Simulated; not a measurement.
**Molecular dynamics of SiPH6F (part 1 of 3)**

SiPH6F, computed with RKS PBE0-D4/def2-SVP.

It belongs to a series of runs on one base structure; here: dynamics from the highest image of the converged band. Figures and captions count atoms from 1; the log counts them from 0 in places.

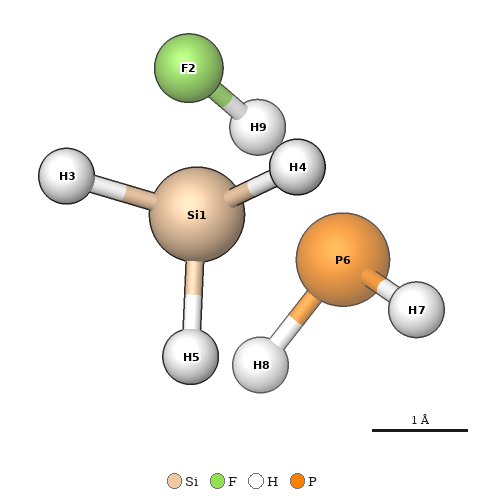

Fig. 1: The input geometry (ball-and-stick view, seen at a tilt; atoms are numbered from 1 in the order of the input). Bond lengths as drawn: F–H 1.12 Å, H–P 1.42 Å and H–Si 1.49 to 1.50 Å.

**The input**
```yaml
crystal:
  periodic: [false, false, false]
  atoms:
    - { symbol: Si, position_ang: [-0.223077, -0.160991, 0.030977] }
    - { symbol: F, position_ang: [0.094373, 0.823121, 1.655914] }
    - { symbol: H, position_ang: [1.232507, -0.48592, 0.10093] }
    - { symbol: H, position_ang: [-0.511079, 1.003602, -0.844519] }
    - { symbol: H, position_ang: [-0.790946, -1.396716, -0.59975] }
    - { symbol: P, position_ang: [-2.511156, -0.157139, 1.494126] }
    - { symbol: H, position_ang: [-2.968352, 0.043698, 0.164676] }
    - { symbol: H, position_ang: [-2.3669, -1.568674, 1.441968] }
    - { symbol: H, position_ang: [-0.993968, 0.58692, 1.799779] }
basis:
  gaussian: { orbitals: def2-SVP }
hamiltonian:
  xc: pbe0
  dispersion: d4
md:
  timestep: 0.5
  n_steps: 200
  ensemble: nve
  temperature: 300.0
  initial_velocities: maxwell_boltzmann
  seed: 11582
```

Command:
```bash
dft run input.yaml --threads 1 --pin off --max-ram 2048MiB --backend cpu --events-out ev --progress --plain --runs-dir out
```

**What the program printed**
```
Engine: dft, aarch64-unknown-linux-gnu
Functional definition: PBE0
  parameter a = 0.25
  parameter kappa = 0.804
  parameter beta = 0.06672455060314922
  exchange = (1 - a)*pbe_x(kappa = kappa, mu = beta*pi^2/3) + a*exact_x
  correlation = pbe_c(beta = beta)
823 factors; integrals over basis functions are off by at most 3.1e-4 eV
mean field evaluation 1: about -19961.1263 eV, gradient 2.3e1 eV
mean field evaluation 2: about -19960.3427 eV, gradient 3.4e1 eV
mean field evaluation 4: about -19962.0730 eV, gradient 9.1e-1 eV
mean field evaluation 8: about -19962.0777 eV, gradient 8.7e-3 eV
mean field -19962.07772944 eV, -733.5928257748 hartree, gradient 5.1e-5 eV, S^2 0.000000; 0 other end points of the search recorded, 0 dependent functions left out
the calculation of the forces begins
reference -19962.07775241 eV, -733.5928266187 hartree; 22, 22 occupied and 58, 58 virtual orbitals, 823 factors
md step     0: t =     0.00 fs  T =   300.0 K  F+E_penalty+E_count = -19962.21811914 eV  E_kin = 0.271446 eV  conserved = -19961.94667314 eV  (22 SCF iters)
these checks for a lower state are left out or cut short: starts, cluster_reference, orbital_swaps, neighbouring_geometries, increment
823 factors; integrals over basis functions are off by at most 3.1e-4 eV
mean field evaluation 16: about -19962.0703 eV, gradient 2.2e-2 eV
mean field -19962.07027612 eV, -733.5925518703 hartree, gradient 1.2e-5 eV, S^2 0.000000; 0 other end points of the search recorded, 0 dependent functions left out
the calculation of the forces begins
reference -19962.07029905 eV, -733.5925527127 hartree; 22, 22 occupied and 58, 58 virtual orbitals, 823 factors
md step     1: t =     0.50 fs  T =   291.9 K  F+E_penalty+E_count = -19962.21071438 eV  E_kin = 0.264074 eV  conserved = -19961.94664027 eV  (25 SCF iters)
[... from here on the SCF iterations and repeated set-up lines of each step are left out, up to the last step ...]
md step     2: t =     1.00 fs  T =   268.5 K  F+E_penalty+E_count = -19962.18937755 eV  E_kin = 0.242953 eV  conserved = -19961.94642425 eV  (25 SCF iters)
md step     3: t =     1.50 fs  T =   234.0 K  F+E_penalty+E_count = -19962.15774004 eV  E_kin = 0.211690 eV  conserved = -19961.94605002 eV  (25 SCF iters)
md step     4: t =     2.00 fs  T =   194.8 K  F+E_penalty+E_count = -19962.12185791 eV  E_kin = 0.176266 eV  conserved = -19961.94559169 eV  (25 SCF iters)
md step     5: t =     2.50 fs  T =   159.0 K  F+E_penalty+E_count = -19962.08902666 eV  E_kin = 0.143865 eV  conserved = -19961.94516148 eV  (24 SCF iters)
md step     6: t =     3.00 fs  T =   133.9 K  F+E_penalty+E_count = -19962.06603216 eV  E_kin = 0.121155 eV  conserved = -19961.94487749 eV  (24 SCF iters)
md step     7: t =     3.50 fs  T =   124.3 K  F+E_penalty+E_count = -19962.05733030 eV  E_kin = 0.112508 eV  conserved = -19961.94482234 eV  (24 SCF iters)
md step     8: t =     4.00 fs  T =   131.3 K  F+E_penalty+E_count = -19962.06379453 eV  E_kin = 0.118786 eV  conserved = -19961.94500836 eV  (24 SCF iters)
md step     9: t =     4.50 fs  T =   151.6 K  F+E_penalty+E_count = -19962.08252638 eV  E_kin = 0.137152 eV  conserved = -19961.94537400 eV  (24 SCF iters)
md step    10: t =     5.00 fs  T =   179.0 K  F+E_penalty+E_count = -19962.10778816 eV  E_kin = 0.161977 eV  conserved = -19961.94581078 eV  (24 SCF iters)
md step    11: t =     5.50 fs  T =   206.1 K  F+E_penalty+E_count = -19962.13266358 eV  E_kin = 0.186459 eV  conserved = -19961.94620442 eV  (24 SCF iters)
md step    12: t =     6.00 fs  T =   225.9 K  F+E_penalty+E_count = -19962.15082757 eV  E_kin = 0.204357 eV  conserved = -19961.94647023 eV  (24 SCF iters)
md step    13: t =     6.50 fs  T =   233.6 K  F+E_penalty+E_count = -19962.15789143 eV  E_kin = 0.211323 eV  conserved = -19961.94656863 eV  (24 SCF iters)
md step    14: t =     7.00 fs  T =   227.2 K  F+E_penalty+E_count = -19962.15207090 eV  E_kin = 0.205569 eV  conserved = -19961.94650142 eV  (24 SCF iters)
md step    15: t =     7.50 fs  T =   207.7 K  F+E_penalty+E_count = -19962.13420352 eV  E_kin = 0.187903 eV  conserved = -19961.94630026 eV  (24 SCF iters)
md step    16: t =     8.00 fs  T =   178.2 K  F+E_penalty+E_count = -19962.10729053 eV  E_kin = 0.161279 eV  conserved = -19961.94601190 eV  (24 SCF iters)
md step    17: t =     8.50 fs  T =   143.8 K  F+E_penalty+E_count = -19962.07576958 eV  E_kin = 0.130081 eV  conserved = -19961.94568833 eV  (24 SCF iters)
md step    18: t =     9.00 fs  T =   109.7 K  F+E_penalty+E_count = -19962.04467919 eV  E_kin = 0.099297 eV  conserved = -19961.94538206 eV  (24 SCF iters)
md step    19: t =     9.50 fs  T =    81.4 K  F+E_penalty+E_count = -19962.01882305 eV  E_kin = 0.073684 eV  conserved = -19961.94513922 eV  (24 SCF iters)
md step    20: t =    10.00 fs  T =    63.0 K  F+E_penalty+E_count = -19962.00203049 eV  E_kin = 0.057037 eV  conserved = -19961.94499387 eV  (24 SCF iters)
md step    21: t =    10.50 fs  T =    57.1 K  F+E_penalty+E_count = -19961.99660134 eV  E_kin = 0.051637 eV  conserved = -19961.94496409 eV  (23 SCF iters)
md step    22: t =    11.00 fs  T =    64.1 K  F+E_penalty+E_count = -19962.00301071 eV  E_kin = 0.057961 eV  conserved = -19961.94504976 eV  (23 SCF iters)
md step    23: t =    11.50 fs  T =    82.5 K  F+E_penalty+E_count = -19962.01991275 eV  E_kin = 0.074680 eV  conserved = -19961.94523237 eV  (24 SCF iters)
md step    24: t =    12.00 fs  T =   109.4 K  F+E_penalty+E_count = -19962.04443140 eV  E_kin = 0.098951 eV  conserved = -19961.94548066 eV  (24 SCF iters)
md step    25: t =    12.50 fs  T =   140.3 K  F+E_penalty+E_count = -19962.07266725 eV  E_kin = 0.126912 eV  conserved = -19961.94575477 eV  (24 SCF iters)
md step    26: t =    13.00 fs  T =   170.6 K  F+E_penalty+E_count = -19962.10033776 eV  E_kin = 0.154326 eV  conserved = -19961.94601183 eV  (24 SCF iters)
md step    27: t =    13.50 fs  T =   195.9 K  F+E_penalty+E_count = -19962.12346655 eV  E_kin = 0.177255 eV  conserved = -19961.94621117 eV  (24 SCF iters)
md step    28: t =    14.00 fs  T =   213.0 K  F+E_penalty+E_count = -19962.13904344 eV  E_kin = 0.192726 eV  conserved = -19961.94631731 eV  (24 SCF iters)
md step    29: t =    14.50 fs  T =   220.2 K  F+E_penalty+E_count = -19962.14557707 eV  E_kin = 0.199270 eV  conserved = -19961.94630692 eV  (24 SCF iters)
md step    30: t =    15.00 fs  T =   218.0 K  F+E_penalty+E_count = -19962.14343525 eV  E_kin = 0.197257 eV  conserved = -19961.94617810 eV  (24 SCF iters)
md step    31: t =    15.50 fs  T =   208.8 K  F+E_penalty+E_count = -19962.13485748 eV  E_kin = 0.188904 eV  conserved = -19961.94595354 eV  (24 SCF iters)
md step    32: t =    16.00 fs  T =   196.6 K  F+E_penalty+E_count = -19962.12358066 eV  E_kin = 0.177903 eV  conserved = -19961.94567736 eV  (24 SCF iters)
md step    33: t =    16.50 fs  T =   186.5 K  F+E_penalty+E_count = -19962.11412156 eV  E_kin = 0.168715 eV  conserved = -19961.94540667 eV  (24 SCF iters)
md step    34: t =    17.00 fs  T =   183.1 K  F+E_penalty+E_count = -19962.11086697 eV  E_kin = 0.165670 eV  conserved = -19961.94519739 eV  (24 SCF iters)
md step    35: t =    17.50 fs  T =   190.2 K  F+E_penalty+E_count = -19962.11718646 eV  E_kin = 0.172094 eV  conserved = -19961.94509238 eV  (24 SCF iters)
md step    36: t =    18.00 fs  T =   209.6 K  F+E_penalty+E_count = -19962.13475840 eV  E_kin = 0.189645 eV  conserved = -19961.94511292 eV  (24 SCF iters)
md step    37: t =    18.50 fs  T =   240.9 K  F+E_penalty+E_count = -19962.16324150 eV  E_kin = 0.217988 eV  conserved = -19961.94525364 eV  (24 SCF iters)
md step    38: t =    19.00 fs  T =   281.7 K  F+E_penalty+E_count = -19962.20036802 eV  E_kin = 0.254885 eV  conserved = -19961.94548292 eV  (24 SCF iters)
md step    39: t =    19.50 fs  T =   327.9 K  F+E_penalty+E_count = -19962.24246212 eV  E_kin = 0.296716 eV  conserved = -19961.94574617 eV  (24 SCF iters)
md step    40: t =    20.00 fs  T =   375.0 K  F+E_penalty+E_count = -19962.28529838 eV  E_kin = 0.339318 eV  conserved = -19961.94598036 eV  (25 SCF iters)
md step    41: t =    20.50 fs  T =   418.8 K  F+E_penalty+E_count = -19962.32508821 eV  E_kin = 0.378957 eV  conserved = -19961.94613142 eV  (25 SCF iters)
md step    42: t =    21.00 fs  T =   456.6 K  F+E_penalty+E_count = -19962.35932768 eV  E_kin = 0.413158 eV  conserved = -19961.94616940 eV  (24 SCF iters, 3 dispersion substeps)
md step    43: t =    21.50 fs  T =   487.6 K  F+E_penalty+E_count = -19962.38727895 eV  E_kin = 0.441185 eV  conserved = -19961.94609439 eV  (24 SCF iters, 3 dispersion substeps)
md step    44: t =    22.00 fs  T =   512.9 K  F+E_penalty+E_count = -19962.40998684 eV  E_kin = 0.464053 eV  conserved = -19961.94593348 eV  (24 SCF iters, 3 dispersion substeps)
md step    45: t =    22.50 fs  T =   535.1 K  F+E_penalty+E_count = -19962.42987510 eV  E_kin = 0.484144 eV  conserved = -19961.94573133 eV  (24 SCF iters, 3 dispersion substeps)
md step    46: t =    23.00 fs  T =   557.6 K  F+E_penalty+E_count = -19962.45007080 eV  E_kin = 0.504536 eV  conserved = -19961.94553473 eV  (24 SCF iters, 3 dispersion substeps)
md step    47: t =    23.50 fs  T =   583.9 K  F+E_penalty+E_count = -19962.47366595 eV  E_kin = 0.528282 eV  conserved = -19961.94538401 eV  (24 SCF iters, 3 dispersion substeps)
md step    48: t =    24.00 fs  T =   616.5 K  F+E_penalty+E_count = -19962.50309258 eV  E_kin = 0.557791 eV  conserved = -19961.94530168 eV  (24 SCF iters, 3 dispersion substeps)
md step    49: t =    24.50 fs  T =   657.0 K  F+E_penalty+E_count = -19962.53975317 eV  E_kin = 0.594461 eV  conserved = -19961.94529193 eV  (24 SCF iters, 3 dispersion substeps)
md step    50: t =    25.00 fs  T =   705.8 K  F+E_penalty+E_count = -19962.58393999 eV  E_kin = 0.638597 eV  conserved = -19961.94534297 eV  (24 SCF iters, 3 dispersion substeps)
md step    51: t =    25.50 fs  T =   762.1 K  F+E_penalty+E_count = -19962.63500100 eV  E_kin = 0.689567 eV  conserved = -19961.94543377 eV  (24 SCF iters, 3 dispersion substeps)
md step    52: t =    26.00 fs  T =   824.6 K  F+E_penalty+E_count = -19962.69165111 eV  E_kin = 0.746109 eV  conserved = -19961.94554217 eV  (24 SCF iters, 3 dispersion substeps)
md step    53: t =    26.50 fs  T =   891.5 K  F+E_penalty+E_count = -19962.75231427 eV  E_kin = 0.806665 eV  conserved = -19961.94564940 eV  (24 SCF iters, 3 dispersion substeps)
md step    54: t =    27.00 fs  T =   961.2 K  F+E_penalty+E_count = -19962.81541610 eV  E_kin = 0.869673 eV  conserved = -19961.94574296 eV  (24 SCF iters, 3 dispersion substeps)
md step    55: t =    27.50 fs  T =  1032.0 K  F+E_penalty+E_count = -19962.87958321 eV  E_kin = 0.933766 eV  conserved = -19961.94581719 eV  (24 SCF iters, 3 dispersion substeps)
md step    56: t =    28.00 fs  T =  1102.8 K  F+E_penalty+E_count = -19962.94373684 eV  E_kin = 0.997864 eV  conserved = -19961.94587328 eV  (23 SCF iters, 3 dispersion substeps)
md step    57: t =    28.50 fs  T =  1172.8 K  F+E_penalty+E_count = -19963.00707886 eV  E_kin = 1.061159 eV  conserved = -19961.94591946 eV  (23 SCF iters, 3 dispersion substeps)
md step    58: t =    29.00 fs  T =  1241.1 K  F+E_penalty+E_count = -19963.06897408 eV  E_kin = 1.123007 eV  conserved = -19961.94596722 eV  (22 SCF iters, 3 dispersion substeps)
md step    59: t =    29.50 fs  T =  1307.2 K  F+E_penalty+E_count = -19963.12877406 eV  E_kin = 1.182746 eV  conserved = -19961.94602794 eV  (23 SCF iters, 3 dispersion substeps)
md step    60: t =    30.00 fs  T =  1370.0 K  F+E_penalty+E_count = -19963.18566763 eV  E_kin = 1.239566 eV  conserved = -19961.94610203 eV  (22 SCF iters, 3 dispersion substeps)
md step    61: t =    30.50 fs  T =  1428.5 K  F+E_penalty+E_count = -19963.23869024 eV  E_kin = 1.292517 eV  conserved = -19961.94617312 eV  (22 SCF iters, 3 dispersion substeps)
md step    62: t =    31.00 fs  T =  1481.8 K  F+E_penalty+E_count = -19963.28696445 eV  E_kin = 1.340751 eV  conserved = -19961.94621366 eV  (24 SCF iters, 3 dispersion substeps)
md step    63: t =    31.50 fs  T =  1529.5 K  F+E_penalty+E_count = -19963.33009364 eV  E_kin = 1.383892 eV  conserved = -19961.94620128 eV  (23 SCF iters, 3 dispersion substeps)
md step    64: t =    32.00 fs  T =  1572.0 K  F+E_penalty+E_count = -19963.36847626 eV  E_kin = 1.422340 eV  conserved = -19961.94613594 eV  (23 SCF iters, 3 dispersion substeps)
md step    65: t =    32.50 fs  T =  1610.5 K  F+E_penalty+E_count = -19963.40328713 eV  E_kin = 1.457240 eV  conserved = -19961.94604698 eV  (23 SCF iters, 3 dispersion substeps)
md step    66: t =    33.00 fs  T =  1646.8 K  F+E_penalty+E_count = -19963.43603318 eV  E_kin = 1.490051 eV  conserved = -19961.94598190 eV  (23 SCF iters, 3 dispersion substeps)
md step    67: t =    33.50 fs  T =  1682.0 K  F+E_penalty+E_count = -19963.46785563 eV  E_kin = 1.521875 eV  conserved = -19961.94598083 eV  (22 SCF iters, 3 dispersion substeps)
md step    68: t =    34.00 fs  T =  1716.2 K  F+E_penalty+E_count = -19963.49893581 eV  E_kin = 1.552881 eV  conserved = -19961.94605529 eV  (22 SCF iters, 3 dispersion substeps)
md step    69: t =    34.50 fs  T =  1748.6 K  F+E_penalty+E_count = -19963.52832105 eV  E_kin = 1.582138 eV  conserved = -19961.94618277 eV  (22 SCF iters, 3 dispersion substeps)
md step    70: t =    35.00 fs  T =  1777.1 K  F+E_penalty+E_count = -19963.55425787 eV  E_kin = 1.607940 eV  conserved = -19961.94631793 eV  (22 SCF iters, 3 dispersion substeps)
md step    71: t =    35.50 fs  T =  1799.7 K  F+E_penalty+E_count = -19963.57486124 eV  E_kin = 1.628447 eV  conserved = -19961.94641455 eV  (22 SCF iters, 3 dispersion substeps)
md step    72: t =    36.00 fs  T =  1815.1 K  F+E_penalty+E_count = -19963.58880856 eV  E_kin = 1.642366 eV  conserved = -19961.94644232 eV  (22 SCF iters, 3 dispersion substeps)
md step    73: t =    36.50 fs  T =  1822.9 K  F+E_penalty+E_count = -19963.59580067 eV  E_kin = 1.649407 eV  conserved = -19961.94639394 eV  (22 SCF iters, 3 dispersion substeps)
md step    74: t =    37.00 fs  T =  1824.0 K  F+E_penalty+E_count = -19963.59668527 eV  E_kin = 1.650403 eV  conserved = -19961.94628213 eV  (22 SCF iters, 3 dispersion substeps)
md step    75: t =    37.50 fs  T =  1820.4 K  F+E_penalty+E_count = -19963.59328669 eV  E_kin = 1.647159 eV  conserved = -19961.94612740 eV  (23 SCF iters, 3 dispersion substeps)
md step    76: t =    38.00 fs  T =  1814.9 K  F+E_penalty+E_count = -19963.58807698 eV  E_kin = 1.642121 eV  conserved = -19961.94595604 eV  (22 SCF iters, 3 dispersion substeps)
md step    77: t =    38.50 fs  T =  1810.3 K  F+E_penalty+E_count = -19963.58378447 eV  E_kin = 1.637993 eV  conserved = -19961.94579196 eV  (22 SCF iters, 3 dispersion substeps)
md step    78: t =    39.00 fs  T =  1809.6 K  F+E_penalty+E_count = -19963.58302685 eV  E_kin = 1.637372 eV  conserved = -19961.94565511 eV  (22 SCF iters, 3 dispersion substeps)
md step    79: t =    39.50 fs  T =  1815.2 K  F+E_penalty+E_count = -19963.58800343 eV  E_kin = 1.642445 eV  conserved = -19961.94555815 eV  (22 SCF iters, 3 dispersion substeps)
md step    80: t =    40.00 fs  T =  1828.9 K  F+E_penalty+E_count = -19963.60028772 eV  E_kin = 1.654780 eV  conserved = -19961.94550762 eV  (22 SCF iters, 3 dispersion substeps)
md step    81: t =    40.50 fs  T =  1851.5 K  F+E_penalty+E_count = -19963.62074286 eV  E_kin = 1.675245 eV  conserved = -19961.94549833 eV  (22 SCF iters, 3 dispersion substeps)
md step    82: t =    41.00 fs  T =  1883.3 K  F+E_penalty+E_count = -19963.64959268 eV  E_kin = 1.704074 eV  conserved = -19961.94551848 eV  (22 SCF iters, 3 dispersion substeps)
md step    83: t =    41.50 fs  T =  1924.2 K  F+E_penalty+E_count = -19963.68660416 eV  E_kin = 1.741051 eV  conserved = -19961.94555327 eV  (22 SCF iters, 3 dispersion substeps)
md step    84: t =    42.00 fs  T =  1973.5 K  F+E_penalty+E_count = -19963.73129642 eV  E_kin = 1.785702 eV  conserved = -19961.94559479 eV  (22 SCF iters, 3 dispersion substeps)
md step    85: t =    42.50 fs  T =  2030.7 K  F+E_penalty+E_count = -19963.78303859 eV  E_kin = 1.837388 eV  conserved = -19961.94565084 eV  (22 SCF iters, 3 dispersion substeps)
md step    86: t =    43.00 fs  T =  2094.5 K  F+E_penalty+E_count = -19963.84092431 eV  E_kin = 1.895182 eV  conserved = -19961.94574225 eV  (22 SCF iters, 3 dispersion substeps)
md step    87: t =    43.50 fs  T =  2163.5 K  F+E_penalty+E_count = -19963.90344338 eV  E_kin = 1.957548 eV  conserved = -19961.94589540 eV  (22 SCF iters, 3 dispersion substeps)
md step    88: t =    44.00 fs  T =  2234.7 K  F+E_penalty+E_count = -19963.96811381 eV  E_kin = 2.021995 eV  conserved = -19961.94611906 eV  (22 SCF iters, 3 dispersion substeps)
md step    89: t =    44.50 fs  T =  2304.3 K  F+E_penalty+E_count = -19964.03137426 eV  E_kin = 2.084986 eV  conserved = -19961.94638854 eV  (22 SCF iters, 3 dispersion substeps)
md step    90: t =    45.00 fs  T =  2367.7 K  F+E_penalty+E_count = -19964.08897187 eV  E_kin = 2.142325 eV  conserved = -19961.94664710 eV  (22 SCF iters, 3 dispersion substeps)
md step    91: t =    45.50 fs  T =  2420.4 K  F+E_penalty+E_count = -19964.13684531 eV  E_kin = 2.190025 eV  conserved = -19961.94682079 eV  (22 SCF iters, 3 dispersion substeps)
md step    92: t =    46.00 fs  T =  2459.5 K  F+E_penalty+E_count = -19964.17223607 eV  E_kin = 2.225385 eV  conserved = -19961.94685079 eV  (22 SCF iters, 3 dispersion substeps)
md step    93: t =    46.50 fs  T =  2484.3 K  F+E_penalty+E_count = -19964.19456970 eV  E_kin = 2.247849 eV  conserved = -19961.94672035 eV  (22 SCF iters, 3 dispersion substeps)
md step    94: t =    47.00 fs  T =  2496.9 K  F+E_penalty+E_count = -19964.20570196 eV  E_kin = 2.259236 eV  conserved = -19961.94646591 eV  (22 SCF iters, 3 dispersion substeps)
md step    95: t =    47.50 fs  T =  2501.3 K  F+E_penalty+E_count = -19964.20936391 eV  E_kin = 2.263198 eV  conserved = -19961.94616635 eV  (23 SCF iters, 3 dispersion substeps)
md step    96: t =    48.00 fs  T =  2502.2 K  F+E_penalty+E_count = -19964.20997051 eV  E_kin = 2.264057 eV  conserved = -19961.94591367 eV  (23 SCF iters, 3 dispersion substeps)
md step    97: t =    48.50 fs  T =  2503.8 K  F+E_penalty+E_count = -19964.21123278 eV  E_kin = 2.265456 eV  conserved = -19961.94577705 eV  (23 SCF iters, 3 dispersion substeps)
md step    98: t =    49.00 fs  T =  2508.0 K  F+E_penalty+E_count = -19964.21510971 eV  E_kin = 2.269327 eV  conserved = -19961.94578299 eV  (26 SCF iters, 3 dispersion substeps)
md step    99: t =    49.50 fs  T =  2514.9 K  F+E_penalty+E_count = -19964.22144294 eV  E_kin = 2.275548 eV  conserved = -19961.94589467 eV  (23 SCF iters, 3 dispersion substeps)
md step   100: t =    50.00 fs  T =  2522.4 K  F+E_penalty+E_count = -19964.22838597 eV  E_kin = 2.282329 eV  conserved = -19961.94605737 eV  (23 SCF iters, 3 dispersion substeps)
md step   101: t =    50.50 fs  T =  2527.6 K  F+E_penalty+E_count = -19964.23326619 eV  E_kin = 2.287057 eV  conserved = -19961.94620893 eV  (26 SCF iters, 3 dispersion substeps)
md step   102: t =    51.00 fs  T =  2527.8 K  F+E_penalty+E_count = -19964.23353514 eV  E_kin = 2.287229 eV  conserved = -19961.94630572 eV  (27 SCF iters, 3 dispersion substeps)
md step   103: t =    51.50 fs  T =  2521.1 K  F+E_penalty+E_count = -19964.22745223 eV  E_kin = 2.281121 eV  conserved = -19961.94633168 eV  (22 SCF iters, 3 dispersion substeps)
md step   104: t =    52.00 fs  T =  2506.7 K  F+E_penalty+E_count = -19964.21436658 eV  E_kin = 2.268073 eV  conserved = -19961.94629360 eV  (23 SCF iters, 3 dispersion substeps)
```

The PBE0-D4/def2-SVP dynamics run behind this (9 atoms in its input) took 8.5 min of wall time on one thread of Arm Neoverse V1, with a peak memory of 0.17 GiB. The host was shared, and the program was a development build.
